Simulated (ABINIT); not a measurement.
Hubbard response calculation, with input and output: MgV (part 1 of 3)

MgV (P6mm, 2 atoms in the cell), computed with Kohn-Sham DFT of a periodic cell, PBEsol, DFT+U, unnamed-code PAW PBE default generated set, frozen core, spin-polarised (ABINIT 10.8.3).

The structure was built on a prototype by a generator; it need not be a known phase.

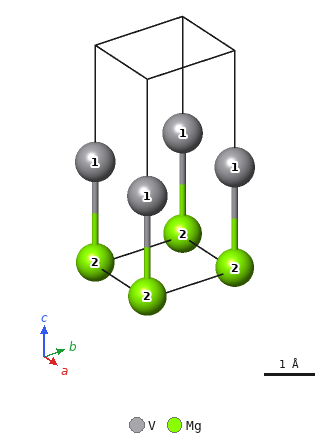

Fig. 1: The structure (ball-and-stick view of the cell of the calculation, seen slightly off an axis; atoms are numbered from 1 in the order of the input). An atom can appear more than once, as a periodic image. Near neighbours in the periodic cell (some may lie outside the picture): V has 1 Mg at 2.08 Å; Mg has 1 V at 2.08 Å.

### Input
```
# Datasets
ndtset 2

# Pseudopotentials
pp_dirpath "./"
pseudos "V.GGA_PBE-dft.xml, Mg.GGA_PBE-dft.xml"

# Structure
acell 3*1.0
rprim
     5.3275949567     0.0000000000     0.0000000000
    -2.6637974783     4.6138325871     0.0000000000
     0.0000000000     0.0000000000     8.6014130545
ntypat 2
znucl 23 12
natom 2
typat 1 2
xred
            0.0            0.0   0.4688780700
            0.0            0.0   0.0120579900

# Plane-wave basis
ecut 380.959407 eV
pawecutdg 28.0
pawxcdev 0
pawovlp -1

# k points
kptopt 2
ngkpt 6 6 3
nshiftk 1
shiftk 0.0 0.0 0.0

# Exchange and correlation
ixc -116133

# Bands and occupations
nband 16
occopt 7
tsmear 0.136 eV

# Spin
nsppol 2
spinat
     0.0000000000     0.0000000000     2.0000000000
     0.0000000000     0.0000000000     0.0000000000
nsym 1

# DFT+U
usepawu 1
lpawu 2 -1
upawu 0.0 0.0 eV
jpawu 0.0 0.0 eV
dmatpuopt 3

# SCF cycle
nstep 120
tolvrs 1.0e-9

# Output
prteig 0
prtebands 0
prtden 0
prtwf 0

# Linear response
irdwfk 1
macro_uj 1
pawujat 1
pawujv1 -0.1 eV
pawujv2 0.1 eV
```

### File gs.abi
```
# Pseudopotentials
pp_dirpath "./"
pseudos "V.GGA_PBE-dft.xml, Mg.GGA_PBE-dft.xml"

# Structure
acell 3*1.0
rprim
     5.3275949567     0.0000000000     0.0000000000
    -2.6637974783     4.6138325871     0.0000000000
     0.0000000000     0.0000000000     8.6014130545
ntypat 2
znucl 23 12
natom 2
typat 1 2
xred
            0.0            0.0   0.4688780700
            0.0            0.0   0.0120579900

# Plane-wave basis
ecut 380.959407 eV
pawecutdg 28.0
pawxcdev 0
pawovlp -1

# k points
kptopt 2
ngkpt 6 6 3
nshiftk 1
shiftk 0.0 0.0 0.0

# Exchange and correlation
ixc -116133

# Bands and occupations
nband 16
occopt 7
tsmear 0.136 eV

# Spin
nsppol 2
spinat
     0.0000000000     0.0000000000     2.0000000000
     0.0000000000     0.0000000000     0.0000000000
nsym 1

# DFT+U
usepawu 1
lpawu 2 -1
upawu 0.0 0.0 eV
jpawu 0.0 0.0 eV
dmatpuopt 3

# SCF cycle
nstep 120
tolvrs 1.0e-9

# Output
prteig 0
prtebands 0
prtden 0
```

Launched with:
```bash
abinit gs.abi > log 2>&1
ln -s gso_WFK runi_DS1_WFK
ln -s gso_WFK runi_DS2_WFK
abinit run.abi > log 2>&1
lruj runo_DS1_LRUJ.nc runo_DS2_LRUJ.nc > lruj.log 2>&1
```

### Output
```
.Version 10.8.3 of ABINIT
 DATASET    1 : space group P1 (#  1); Bravais aP (primitive triclinic)
================================================================================
 Values of the parameters that define the memory need for DATASET  1.
     intxc =       0    ionmov =       0      iscf =      17    lmnmax =      31
     lnmax =       9     mgfft =      30  mpssoang =       4    mqgrid =    3001
     natom =       2  nloc_mem =       2    nspden =       2   nspinor =       1
    nsppol =       2      nsym =       1    n1xccc =       1    ntypat =       2
    occopt =       7   xclevel =       2
       mpw =         546          nfft =        9720          nkpt =          56
 PAW method is used; the additional fine FFT grid is defined by:
   mgfftf=        45    nfftf =     32805
================================================================================
================================================================================

 DATASET    2 : space group P1 (#  1); Bravais aP (primitive triclinic)
================================================================================
 Values of the parameters that define the memory need for DATASET  2.
     intxc =       0    ionmov =       0      iscf =      17    lmnmax =      31
     lnmax =       9     mgfft =      30  mpssoang =       4    mqgrid =    3001
     natom =       2  nloc_mem =       2    nspden =       2   nspinor =       1
    nsppol =       2      nsym =       1    n1xccc =       1    ntypat =       2
    occopt =       7   xclevel =       2
       mpw =         546          nfft =        9720          nkpt =          56
 PAW method is used; the additional fine FFT grid is defined by:
   mgfftf=        45    nfftf =     32805
================================================================================
================================================================================

--------------------------------------------------------------------------------
------------- Echo of variables that govern the present computation ------------
--------------------------------------------------------------------------------
 -outvars: echo values of preprocessed input variables --------
            acell      1.0000000000E+00  1.0000000000E+00  1.0000000000E+00 Bohr
              amu      5.09415000E+01  2.43050000E+01
         atvshift1      -0.00367   -0.00367   -0.00367   -0.00367   -0.00367
                        -0.00367   -0.00367   -0.00367   -0.00367   -0.00367
                         0.00000    0.00000    0.00000    0.00000    0.00000
                         0.00000    0.00000    0.00000    0.00000    0.00000
         atvshift2       0.00367    0.00367    0.00367    0.00367    0.00367
                         0.00367    0.00367    0.00367    0.00367    0.00367
                         0.00000    0.00000    0.00000    0.00000    0.00000
                         0.00000    0.00000    0.00000    0.00000    0.00000
           diemix      4.50000000E-01
        dmatpuopt           3
             ecut      1.40000000E+01 Hartree
           irdwfk           1
                       outvar_i_n : Printing only first  50 k-points.
              ixc     -116133
           jdtset        1    2
                       outvar_i_n : Printing only first  50 k-points.
           kptopt           2
         kptrlatt        6    0    0      0    6    0      0    0    3
          kptrlen      2.58042392E+01
            lpawu           2      -1
         macro_uj        1
            natom           2
            nband          16
        natvshift        5
           ndtset           2
            ngfft          18      18      30
          ngfftdg          27      27      45
             nkpt          56
           nspden           2
           nsppol           2
            nstep         120
             nsym           1
           ntypat           2
                       prtocc : prtvol=0, do not print more k-points.
                       1.000000  1.000000  1.000000  1.000000  1.000000  1.000000
                       1.000000  1.000000  1.000000  1.000000  1.000000  1.000000
                       0.000000  0.000000  0.000000  0.000000
                       1.000000  1.000000  1.000000  1.000000  1.000000  1.000000
                       1.000000  1.000000  1.000000  1.000000  1.000000  1.000000
                       0.000000  0.000000  0.000000  0.000000
                       1.000000  1.000000  1.000000  1.000000  1.000000  1.000000
                       1.000000  1.000000  1.000000  1.000000  1.000000  1.000000
                       0.000000  0.000000  0.000000  0.000000
                       1.000000  1.000000  1.000000  1.000000  1.000000  1.000000
                       1.000000  1.000000  1.000000  1.000000  1.000000  1.000000
                       0.000000  0.000000  0.000000  0.000000
                       1.000000  1.000000  1.000000  1.000000  1.000000  1.000000
                       1.000000  1.000000  1.000000  1.000000  1.000000  1.000000
                       0.000000  0.000000  0.000000  0.000000
                       1.000000  1.000000  1.000000  1.000000  1.000000  1.000000
                       1.000000  1.000000  1.000000  1.000000  1.000000  1.000000
                       0.000000  0.000000  0.000000  0.000000
                       1.000000  1.000000  1.000000  1.000000  1.000000  1.000000
                       1.000000  1.000000  1.000000  1.000000  1.000000  0.000000
                       0.000000  0.000000  0.000000  0.000000
                       1.000000  1.000000  1.000000  1.000000  1.000000  1.000000
                       1.000000  1.000000  1.000000  1.000000  1.000000  0.000000
                       0.000000  0.000000  0.000000  0.000000
                       1.000000  1.000000  1.000000  1.000000  1.000000  1.000000
                       1.000000  1.000000  1.000000  1.000000  1.000000  0.000000
                       0.000000  0.000000  0.000000  0.000000
                       1.000000  1.000000  1.000000  1.000000  1.000000  1.000000
                       1.000000  1.000000  1.000000  1.000000  1.000000  0.000000
                       0.000000  0.000000  0.000000  0.000000
                       1.000000  1.000000  1.000000  1.000000  1.000000  1.000000
                       1.000000  1.000000  1.000000  1.000000  1.000000  0.000000
                       0.000000  0.000000  0.000000  0.000000
                       1.000000  1.000000  1.000000  1.000000  1.000000  1.000000
                       1.000000  1.000000  1.000000  1.000000  1.000000  0.000000
                       0.000000  0.000000  0.000000  0.000000
                       1.000000  1.000000  1.000000  1.000000  1.000000  1.000000
                       1.000000  1.000000  1.000000  1.000000  1.000000  0.000000
                       0.000000  0.000000  0.000000  0.000000
                       1.000000  1.000000  1.000000  1.000000  1.000000  1.000000
                       1.000000  1.000000  1.000000  1.000000  1.000000  0.000000
                       0.000000  0.000000  0.000000  0.000000
                       1.000000  1.000000  1.000000  1.000000  1.000000  1.000000
                       1.000000  1.000000  1.000000  1.000000  1.000000  0.000000
                       0.000000  0.000000  0.000000  0.000000
                       1.000000  1.000000  1.000000  1.000000  1.000000  1.000000
                       1.000000  1.000000  1.000000  1.000000  1.000000  0.000000
                       0.000000  0.000000  0.000000  0.000000
                       1.000000  1.000000  1.000000  1.000000  1.000000  1.000000
                       1.000000  1.000000  1.000000  1.000000  1.000000  0.000000
                       0.000000  0.000000  0.000000  0.000000
                       1.000000  1.000000  1.000000  1.000000  1.000000  1.000000
                       1.000000  1.000000  1.000000  1.000000  1.000000  0.000000
                       0.000000  0.000000  0.000000  0.000000
                       1.000000  1.000000  1.000000  1.000000  1.000000  1.000000
                       1.000000  1.000000  1.000000  1.000000  1.000000  0.000000
                       0.000000  0.000000  0.000000  0.000000
                       1.000000  1.000000  1.000000  1.000000  1.000000  1.000000
                       1.000000  1.000000  1.000000  1.000000  1.000000  0.000000
                       0.000000  0.000000  0.000000  0.000000
                       1.000000  1.000000  1.000000  1.000000  1.000000  1.000000
                       1.000000  1.000000  1.000000  1.000000  1.000000  0.000000
                       0.000000  0.000000  0.000000  0.000000
                       1.000000  1.000000  1.000000  1.000000  1.000000  1.000000
                       1.000000  1.000000  1.000000  1.000000  1.000000  0.000000
                       0.000000  0.000000  0.000000  0.000000
                       1.000000  1.000000  1.000000  1.000000  1.000000  1.000000
                       1.000000  1.000000  1.000000  1.000000  1.000000  0.000000
                       0.000000  0.000000  0.000000  0.000000
                       1.000000  1.000000  1.000000  1.000000  1.000000  1.000000
                       1.000000  1.000000  1.000000  1.000000  1.000000  0.000000
                       0.000000  0.000000  0.000000  0.000000
                       1.000000  1.000000  1.000000  1.000000  1.000000  1.000000
                       1.000000  1.000000  1.000000  1.000000  1.000000  0.000000
                       0.000000  0.000000  0.000000  0.000000
                       1.000000  1.000000  1.000000  1.000000  1.000000  1.000000
                       1.000000  1.000000  1.000000  1.000000  1.000000  0.000000
                       0.000000  0.000000  0.000000  0.000000
                       1.000000  1.000000  1.000000  1.000000  1.000000  1.000000
                       1.000000  1.000000  1.000000  1.000000  1.000000  0.000000
                       0.000000  0.000000  0.000000  0.000000
                       1.000000  1.000000  1.000000  1.000000  1.000000  1.000000
                       1.000000  1.000000  1.000000  1.000000  1.000000  0.000000
                       0.000000  0.000000  0.000000  0.000000
                       1.000000  1.000000  1.000000  1.000000  1.000000  1.000000
                       1.000000  1.000000  1.000000  1.000000  1.000000  0.000000
                       0.000000  0.000000  0.000000  0.000000
                       1.000000  1.000000  1.000000  1.000000  1.000000  1.000000
                       1.000000  1.000000  1.000000  1.000000  1.000000  0.000000
                       0.000000  0.000000  0.000000  0.000000
                       1.000000  1.000000  1.000000  1.000000  1.000000  1.000000
                       1.000000  1.000000  1.000000  1.000000  1.000000  0.000000
                       0.000000  0.000000  0.000000  0.000000
                       1.000000  1.000000  1.000000  1.000000  1.000000  1.000000
                       1.000000  1.000000  1.000000  1.000000  1.000000  0.000000
                       0.000000  0.000000  0.000000  0.000000
                       1.000000  1.000000  1.000000  1.000000  1.000000  1.000000
                       1.000000  1.000000  1.000000  1.000000  1.000000  0.000000
                       0.000000  0.000000  0.000000  0.000000
                       1.000000  1.000000  1.000000  1.000000  1.000000  1.000000
                       1.000000  1.000000  1.000000  1.000000  1.000000  0.000000
                       0.000000  0.000000  0.000000  0.000000
                       1.000000  1.000000  1.000000  1.000000  1.000000  1.000000
                       1.000000  1.000000  1.000000  1.000000  1.000000  0.000000
                       0.000000  0.000000  0.000000  0.000000
                       1.000000  1.000000  1.000000  1.000000  1.000000  1.000000
                       1.000000  1.000000  1.000000  1.000000  1.000000  0.000000
                       0.000000  0.000000  0.000000  0.000000
                       1.000000  1.000000  1.000000  1.000000  1.000000  1.000000
                       1.000000  1.000000  1.000000  1.000000  1.000000  0.000000
                       0.000000  0.000000  0.000000  0.000000
                       1.000000  1.000000  1.000000  1.000000  1.000000  1.000000
                       1.000000  1.000000  1.000000  1.000000  1.000000  0.000000
                       0.000000  0.000000  0.000000  0.000000
                       1.000000  1.000000  1.000000  1.000000  1.000000  1.000000
                       1.000000  1.000000  1.000000  1.000000  1.000000  0.000000
                       0.000000  0.000000  0.000000  0.000000
                       1.000000  1.000000  1.000000  1.000000  1.000000  1.000000
                       1.000000  1.000000  1.000000  1.000000  1.000000  0.000000
                       0.000000  0.000000  0.000000  0.000000
                       1.000000  1.000000  1.000000  1.000000  1.000000  1.000000
                       1.000000  1.000000  1.000000  1.000000  1.000000  0.000000
                       0.000000  0.000000  0.000000  0.000000
                       1.000000  1.000000  1.000000  1.000000  1.000000  1.000000
                       1.000000  1.000000  1.000000  1.000000  1.000000  0.000000
                       0.000000  0.000000  0.000000  0.000000
                       1.000000  1.000000  1.000000  1.000000  1.000000  1.000000
                       1.000000  1.000000  1.000000  1.000000  1.000000  0.000000
                       0.000000  0.000000  0.000000  0.000000
                       1.000000  1.000000  1.000000  1.000000  1.000000  1.000000
                       1.000000  1.000000  1.000000  1.000000  1.000000  0.000000
                       0.000000  0.000000  0.000000  0.000000
                       1.000000  1.000000  1.000000  1.000000  1.000000  1.000000
                       1.000000  1.000000  1.000000  1.000000  1.000000  0.000000
                       0.000000  0.000000  0.000000  0.000000
                       1.000000  1.000000  1.000000  1.000000  1.000000  1.000000
                       1.000000  1.000000  1.000000  1.000000  1.000000  0.000000
                       0.000000  0.000000  0.000000  0.000000
```

Time and hardware: the ABINIT run behind this (2 atoms in its input) took 12 min on one thread of Arm Neoverse V1. The host was shared with other jobs, which can slow a run.
